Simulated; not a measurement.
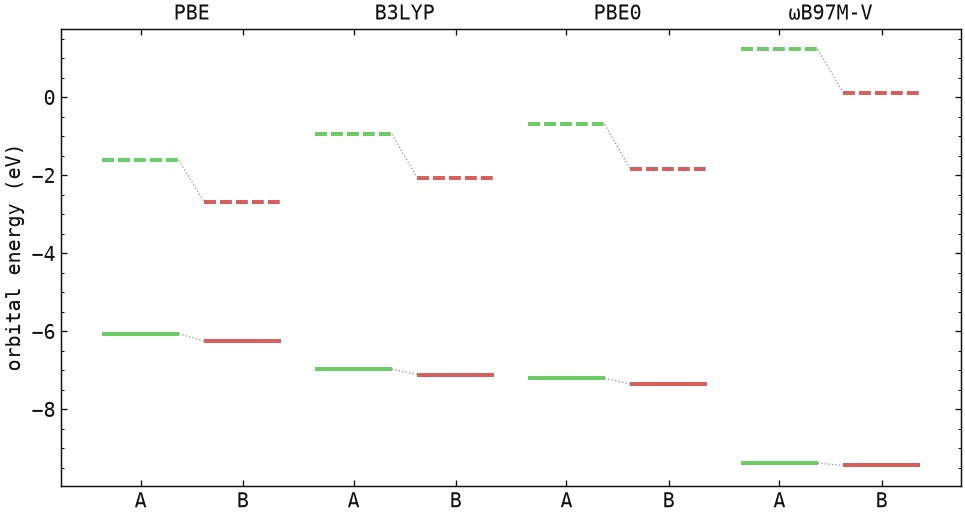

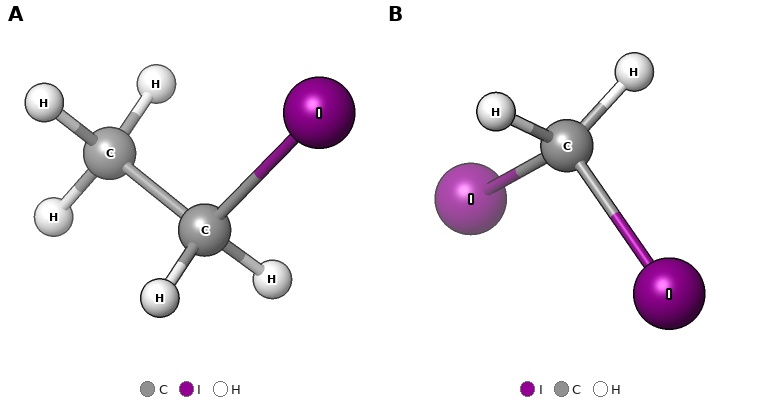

One change: A, C₂H₅I (SMILES CCI), becomes B, CH₂I₂ (SMILES ICI). CH₃ on C is replaced by I. HOMO (solid) and LUMO (dashed) computed in def2-TZVPP at PBE0-D4/def2-TZVP geometries, both minima by their frequencies, gas phase. Empty levels above zero depend strongly on the basis.

### What does the change do to HOMO and LUMO?

PBE: the HOMO falls by 0.19 eV, the LUMO falls by 1.08 eV, and the separation goes from 4.44 to 3.55 eV. B3LYP: the HOMO falls by 0.14 eV, the LUMO falls by 1.12 eV, and the separation goes from 6.02 to 5.04 eV. PBE0: the HOMO falls by 0.15 eV, the LUMO falls by 1.15 eV, and the separation goes from 6.51 to 5.51 eV. ωB97M-V: the HOMO falls by 0.06 eV, the LUMO falls by 1.11 eV, and the separation goes from 10.61 to 9.56 eV.

### Do the functionals agree on the effect?

They agree on the direction for both levels; the HOMO shift lies between −0.19 and −0.06 eV and the LUMO shift between −1.15 and −1.08 eV, while the separations themselves differ by up to 6.2 eV between functionals.

Caveats: core potentials past krypton; spin-orbit coupling is left out, and with I it can shift these values.
